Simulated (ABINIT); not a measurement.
**Oneshot calculation of GaF (part 1 of 2)**

- system: GaF (Pm-3m, 2 atoms in the cell)
- method: Kohn-Sham DFT of a periodic cell, LDA-PZ, PseudoDojo NC SR LDA v0.4.1 standard, no spin polarisation (ABINIT 10.8.3)

The structure was built on a prototype by a generator; it need not be a known phase.

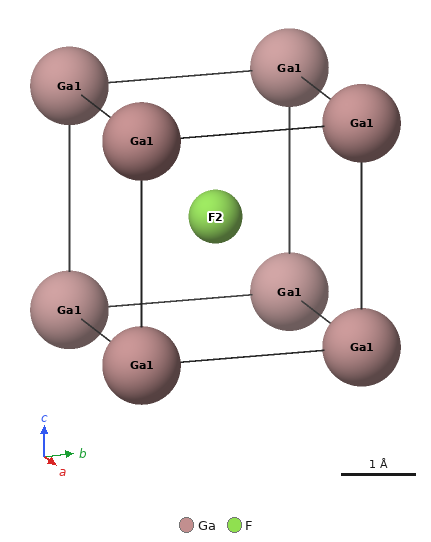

**Figure 1.** The structure (ball-and-stick view of the cell of the calculation, seen slightly off an axis; atoms are numbered from 1 in the order of the input). An atom can appear more than once, as a periodic image.

## Input
```
# Datasets
ndtset 3

# Pseudopotentials
pp_dirpath "./"
pseudos "Ga.upf, F.upf"

# Structure
acell 3*1.0
rprim
     5.9827217325     0.0000000000     0.0000000000
     0.0000000000     5.9827217325     0.0000000000
     0.0000000000     0.0000000000     5.9827217325
ntypat 2
znucl 31 9
natom 2
typat 1 2
xred
            0.0            0.0            0.0
            1/2            1/2            1/2

# Plane-wave basis
ecut 40.0

# k points
kptopt 1
ngkpt 5 5 5
nshiftk 1
shiftk 0.0 0.0 0.0
istwfk *1

# Exchange and correlation
ixc 2

# Bands and occupations
occopt 1

# SCF cycle
nstep 80
diemac 6.0

# Output
iomode 3
prteig 0
prtebands 0

# Dataset 1: ground state
nband1 10
tolvrs1 1.0e-12
prtden1 1
prtwf1 0

# Dataset 2: empty bands at fixed density
iscf2 -2
getden2 1
nband2 22
nbdbuf2 4
tolwfr2 1.0e-12
nstep2 120
prtden2 0

# Dataset 3: self-energy
optdriver3 4
getwfk3 2
nband3 18
ecutsigx3 40.0
ecutwfn3 40.0
symsigma3 1
gwcalctyp3 5
ixc_sigma3 40
getden3 1
fftgw3 01
gw_qprange3 2
```

Run on 1 thread of Arm Neoverse V1, 112 GiB of memory available, shared host.

Launched with:
```bash
abinit run.abi > log 2>&1
```

## Log
```
.Version 10.8.3 of ABINIT
 DATASET    1 : space group Pm -3 m (#221); Bravais cP (primitive cubic)
================================================================================
 Values of the parameters that define the memory need for DATASET  1.
     intxc =       0    ionmov =       0      iscf =       7    lmnmax =       6
     lnmax =       6     mgfft =      36  mpssoang =       3    mqgrid =    3001
     natom =       2  nloc_mem =       1    nspden =       1   nspinor =       1
    nsppol =       1      nsym =      48    n1xccc =    2501    ntypat =       2
    occopt =       1   xclevel =       1
       mpw =        2606          nfft =       46656          nkpt =          10
================================================================================
================================================================================

 DATASET    2 : space group Pm -3 m (#221); Bravais cP (primitive cubic)
================================================================================
 Values of the parameters that define the memory need for DATASET  2.
     intxc =       0    ionmov =       0      iscf =      -2    lmnmax =       6
     lnmax =       6     mgfft =      36  mpssoang =       3    mqgrid =    3001
     natom =       2  nloc_mem =       1    nspden =       1   nspinor =       1
    nsppol =       1      nsym =      48    n1xccc =    2501    ntypat =       2
    occopt =       1   xclevel =       1
       mpw =        2606          nfft =       46656          nkpt =          10
================================================================================
================================================================================

 DATASET    3 : space group Pm -3 m (#221); Bravais cP (primitive cubic)
================================================================================
 Values of the parameters that define the memory need for DATASET  3.
     intxc =       0    ionmov =       0      iscf =       7    lmnmax =       6
     lnmax =       6     mgfft =      36  mpssoang =       3    mqgrid =    3001
     natom =       2  nloc_mem =       1    nspden =       1   nspinor =       1
    nsppol =       1      nsym =      48    n1xccc =    2501    ntypat =       2
    occopt =       1   xclevel =       0
       mpw =        2606          nfft =       46656          nkpt =          10
================================================================================
================================================================================

--------------------------------------------------------------------------------
------------- Echo of variables that govern the present computation ------------
--------------------------------------------------------------------------------
 -outvars: echo values of preprocessed input variables --------
            acell      1.0000000000E+00  1.0000000000E+00  1.0000000000E+00 Bohr
              amu      6.97230000E+01  1.89984032E+01
           diemac      6.00000000E+00
             ecut      4.00000000E+01 Hartree
         ecutsigx1     0.00000000E+00 Hartree
         ecutsigx2     0.00000000E+00 Hartree
         ecutsigx3     4.00000000E+01 Hartree
          ecutwfn1     0.00000000E+00 Hartree
          ecutwfn2     0.00000000E+00 Hartree
          ecutwfn3     4.00000000E+01 Hartree
            fftgw1         21
            fftgw2         21
            fftgw3          1
           getden1          0
           getden2          1
           getden3          1
           getwfk1          0
           getwfk2          0
           getwfk3          2
        gwcalctyp1          0
        gwcalctyp2          0
        gwcalctyp3          5
       gw_qprange1          0
       gw_qprange2          0
       gw_qprange3          2
             iscf1          7
             iscf2         -2
             iscf3          7
              ixc           2
        ixc_sigma1          1
        ixc_sigma2          1
        ixc_sigma3         40
           jdtset        1    2    3
                       outvar_i_n : Printing only first  50 k-points.
         kptrlatt        5    0    0      0    5    0      0    0    5
          kptrlen      2.99136087E+01
            natom           2
            nband1         10
            nband2         22
            nband3         18
          nbandhf          10
           nbdbuf1          0
           nbdbuf2          4
           nbdbuf3          0
           ndtset           3
            ngfft          36      36      36
             nkpt          10
           nkpthf         125
          npwsigx1          0
          npwsigx2          0
          npwsigx3       2553
            nstep1         80
            nstep2        120
            nstep3         80
             nsym          48
           ntypat           2
        optdriver1          0
        optdriver2          0
        optdriver3          4
           prtden1          1
           prtden2          0
           prtden3          1
        prtebands           0
           prteig           0
            prtwf1          0
            prtwf2          1
            prtwf3          1
            rprim      5.9827217325E+00  0.0000000000E+00  0.0000000000E+00
                       0.0000000000E+00  5.9827217325E+00  0.0000000000E+00
                       0.0000000000E+00  0.0000000000E+00  5.9827217325E+00
          spgroup         221
           tolvrs1     1.00000000E-12
           tolvrs2     0.00000000E+00
           tolvrs3     0.00000000E+00
           tolwfr1     0.00000000E+00
           tolwfr2     1.00000000E-12
           tolwfr3     0.00000000E+00
            typat      1  2
          usefock1          0
          usefock2          0
          usefock3          1
           xangst      0.0000000000E+00  0.0000000000E+00  0.0000000000E+00
                       1.5829599989E+00  1.5829599989E+00  1.5829599989E+00
            xcart      0.0000000000E+00  0.0000000000E+00  0.0000000000E+00
                       2.9913608662E+00  2.9913608662E+00  2.9913608662E+00
             xred      0.0000000000E+00  0.0000000000E+00  0.0000000000E+00
                       5.0000000000E-01  5.0000000000E-01  5.0000000000E-01
            znucl       31.00000    9.00000

================================================================================

 chkinp: Checking input parameters for consistency, jdtset=   1.

 chkinp: Checking input parameters for consistency, jdtset=   2.

 chkinp: Checking input parameters for consistency, jdtset=   3.

================================================================================
== DATASET  1 ==================================================================

--- !DatasetInfo
iteration_state: {dtset: 1, }
dimensions: {natom: 2, nkpt: 10, mband: 10, nsppol: 1, nspinor: 1, nspden: 1, mpw: 2606, }
cutoff_energies: {ecut:  40.0, pawecutdg:  -1.0, }
electrons: {nelect:   2.00000000E+01, charge:   0.00000000E+00, occopt:   1.00000000E+00, tsmear:   1.00000000E-02, }
meta: {optdriver: 0, ionmov: 0, optcell: 0, iscf: 7, paral_kgb: 0, }
...

 Exchange-correlation functional for the present dataset will be:
  LDA: Perdew-Zunger-Ceperley-Alder - ixc=2
  J.P.Perdew and A.Zunger, PRB 23, 5048 (1981)

 Real(R)+Recip(G) space primitive vectors, cartesian coordinates (Bohr,Bohr^-1):
 R(1)=  5.9827217  0.0000000  0.0000000  G(1)=  0.1671480  0.0000000  0.0000000
 R(2)=  0.0000000  5.9827217  0.0000000  G(2)=  0.0000000  0.1671480  0.0000000
 R(3)=  0.0000000  0.0000000  5.9827217  G(3)=  0.0000000  0.0000000  0.1671480
 Unit cell volume ucvol=  2.1413932E+02 bohr^3
 Angles (23,13,12)=  9.00000000E+01  9.00000000E+01  9.00000000E+01 degrees

 getcut: wavevector=  0.0000  0.0000  0.0000  ngfft=  36  36  36
         ecut(hartree)=     40.000   => boxcut(ratio)=   2.11353

--- Pseudopotential description ------------------------------------------------
- pspini: atom type   1  psp file is ./Ga.upf
  31.00000  13.00000  180309                  znucl, zion, pspdat
12 -1012 2 -1 1858                            pspcod,pspxc,lmax,lloc,mmax
     nproj     2     2     2

- pspini: atom type   2  psp file is ./F.upf
   9.00000   7.00000  201202                  znucl, zion, pspdat
12 -1012 2 -1 824                             pspcod,pspxc,lmax,lloc,mmax
     nproj     2     2     1

   5.90592673E+02                                ecore*ucvol(ha*bohr**3)
--------------------------------------------------------------------------------

================================================================================

--- !BeginCycle
iteration_state: {dtset: 1, }
solver: {iscf: 7, nstep: 80, nline: 4, wfoptalg: 0, }
tolerances: {tolvrs: 1.00E-12, }
...

     iter   Etot(hartree)      deltaE(h)  residm     vres2
 ETOT  1  -95.371431385463    -9.537E+01 6.774E-01 7.527E+03
 ETOT  2  -93.864751479050     1.507E+00 1.244E-01 3.343E+04
 ETOT  3  -100.06116674137    -6.196E+00 4.277E-01 2.106E+03
 ETOT  4  -100.74307348640    -6.819E-01 4.048E-02 7.835E+02
 ETOT  5  -100.83467679293    -9.160E-02 1.721E-03 4.886E+02
 ETOT  6  -100.91695544183    -8.228E-02 1.098E-03 1.273E+02
 ETOT  7  -100.91673100989     2.244E-04 3.695E-05 1.254E+02
 ETOT  8  -100.92941172365    -1.268E-02 4.059E-05 5.147E+01
 ETOT  9  -100.93274469715    -3.333E-03 2.113E-05 2.960E+01
 ETOT 10  -100.93801381278    -5.269E-03 5.844E-05 2.307E-02
 ETOT 11  -100.93802685915    -1.305E-05 2.549E-06 8.592E-03
 ETOT 12  -100.93802931492    -2.456E-06 5.292E-08 1.360E-03
 ETOT 13  -100.93802971448    -3.996E-07 9.174E-09 1.485E-04
 ETOT 14  -100.93802974691    -3.243E-08 6.909E-10 2.684E-05
 ETOT 15  -100.93802975431    -7.396E-09 2.672E-10 8.504E-07
 ETOT 16  -100.93802975455    -2.452E-10 2.578E-11 2.457E-08
 ETOT 17  -100.93802975456    -7.645E-12 1.101E-12 1.003E-09
 ETOT 18  -100.93802975456     1.421E-13 1.539E-13 6.583E-13

 At SCF step   18       vres2   =  6.58E-13 < tolvrs=  1.00E-12 =>converged.

 Cartesian components of stress tensor (hartree/bohr^3)
  sigma(1 1)=  2.30810730E-04  sigma(3 2)=  0.00000000E+00
  sigma(2 2)=  2.30810730E-04  sigma(3 1)=  0.00000000E+00
  sigma(3 3)=  2.30810730E-04  sigma(2 1)=  0.00000000E+00

--- !ResultsGS
iteration_state: {dtset: 1, }
comment   : Summary of ground state results
lattice_vectors:
- [  5.9827217,   0.0000000,   0.0000000, ]
- [  0.0000000,   5.9827217,   0.0000000, ]
- [  0.0000000,   0.0000000,   5.9827217, ]
lattice_lengths: [   5.98272,    5.98272,    5.98272, ]
lattice_angles: [ 90.000,  90.000,  90.000, ] # degrees, (23, 13, 12)
lattice_volume:   2.1413932E+02
convergence: {deltae:  1.421E-13, res2:  6.583E-13, residm:  1.539E-13, diffor: null, }
etotal    :  -1.00938030E+02
entropy   :   0.00000000E+00
fermie    :   4.63341165E-02
cartesian_stress_tensor: # hartree/bohr^3
- [  2.30810730E-04,   0.00000000E+00,   0.00000000E+00, ]
- [  0.00000000E+00,   2.30810730E-04,   0.00000000E+00, ]
- [  0.00000000E+00,   0.00000000E+00,   2.30810730E-04, ]
pressure_GPa:  -6.7907E+00
xred      :
- [  0.0000E+00,   0.0000E+00,   0.0000E+00, Ga]
- [  5.0000E-01,   5.0000E-01,   5.0000E-01,  F]
cartesian_forces: # hartree/bohr
- [ -0.00000000E+00,  -0.00000000E+00,  -0.00000000E+00, ]
- [ -0.00000000E+00,  -0.00000000E+00,  -0.00000000E+00, ]
force_length_stats: {min:   0.00000000E+00, max:   0.00000000E+00, mean:   0.00000000E+00, }
...

 Integrated electronic density in atomic spheres:
 ------------------------------------------------
 Atom  Sphere_radius  Integrated_density
    1        2.00000         10.69609032
    2        2.00000          6.88699103
================================================================================

 ----iterations are completed or convergence reached----

 Mean square residual over all n,k,spin=   41.262E-16; max=  15.390E-14
 reduced coordinates (array xred) for    2 atoms
       0.000000000000      0.000000000000      0.000000000000
       0.500000000000      0.500000000000      0.500000000000
 rms dE/dt=  0.0000E+00; max dE/dt=  0.0000E+00; dE/dt below (all hartree)
    1       0.000000000000      0.000000000000      0.000000000000
    2       0.000000000000      0.000000000000      0.000000000000

 cartesian coordinates (angstrom) at end:
    1      0.00000000000000     0.00000000000000     0.00000000000000
    2      1.58295999893266     1.58295999893266     1.58295999893266

 cartesian forces (hartree/bohr) at end:
    1     -0.00000000000000    -0.00000000000000    -0.00000000000000
    2     -0.00000000000000    -0.00000000000000    -0.00000000000000
 frms,max,avg= 0.0000000E+00 0.0000000E+00   0.000E+00  0.000E+00  0.000E+00 h/b

 cartesian forces (eV/Angstrom) at end:
    1     -0.00000000000000    -0.00000000000000    -0.00000000000000
    2     -0.00000000000000    -0.00000000000000    -0.00000000000000
 frms,max,avg= 0.0000000E+00 0.0000000E+00   0.000E+00  0.000E+00  0.000E+00 e/A
 length scales=  1.000000000000  1.000000000000  1.000000000000 bohr
              =  0.529177210544  0.529177210544  0.529177210544 angstroms
 Fermi (or HOMO) energy (hartree) =   0.04633   Average Vxc (hartree)=  -0.39239
 Eigenvalues (hartree) for nkpt=  10  k points:
 kpt#   1, nband= 10, wtk=  0.00800, kpt=  0.0000  0.0000  0.0000 (reduced coord)
  -0.71429   -0.43947   -0.43947   -0.43320   -0.43320   -0.43320   -0.13771   -0.04020
  -0.04020   -0.04020
 prteigrs : prtvol=0 or 1, do not print more k-points.

--- !EnergyTerms
iteration_state     : {dtset: 1, }
comment             : Components of total free energy in Hartree
kinetic             :  7.84984452121467E+01
hartree             :  2.71744103933044E+01
xc                  : -2.58607684687179E+01
Ewald energy        : -6.38909204918365E+01
psp_core            :  2.75798337604256E+00
local_psp           : -7.88880860991705E+01
non_local_psp       : -4.07290936763294E+01
total_energy        : -1.00938029754561E+02
total_energy_eV     : -2.74666371455967E+03
band_energy         : -6.17673698638432E+00
...

 Cartesian components of stress tensor (hartree/bohr^3)
  sigma(1 1)=  2.30810730E-04  sigma(3 2)=  0.00000000E+00
  sigma(2 2)=  2.30810730E-04  sigma(3 1)=  0.00000000E+00
  sigma(3 3)=  2.30810730E-04  sigma(2 1)=  0.00000000E+00

-Cartesian components of stress tensor (GPa)         [Pressure= -6.7907E+00 GPa]
- sigma(1 1)=  6.79068611E+00  sigma(3 2)=  0.00000000E+00
- sigma(2 2)=  6.79068611E+00  sigma(3 1)=  0.00000000E+00
- sigma(3 3)=  6.79068611E+00  sigma(2 1)=  0.00000000E+00

================================================================================
== DATASET  2 ==================================================================

--- !DatasetInfo
iteration_state: {dtset: 2, }
dimensions: {natom: 2, nkpt: 10, mband: 22, nsppol: 1, nspinor: 1, nspden: 1, mpw: 2606, }
cutoff_energies: {ecut:  40.0, pawecutdg:  -1.0, }
electrons: {nelect:   2.00000000E+01, charge:   0.00000000E+00, occopt:   1.00000000E+00, tsmear:   1.00000000E-02, }
meta: {optdriver: 0, ionmov: 0, optcell: 0, iscf: -2, paral_kgb: 0, }
...
```

Cost: the ABINIT run behind this (2 atoms in its input) took 41 s (wall time) on one thread of Arm Neoverse V1. The machine was shared with other jobs.
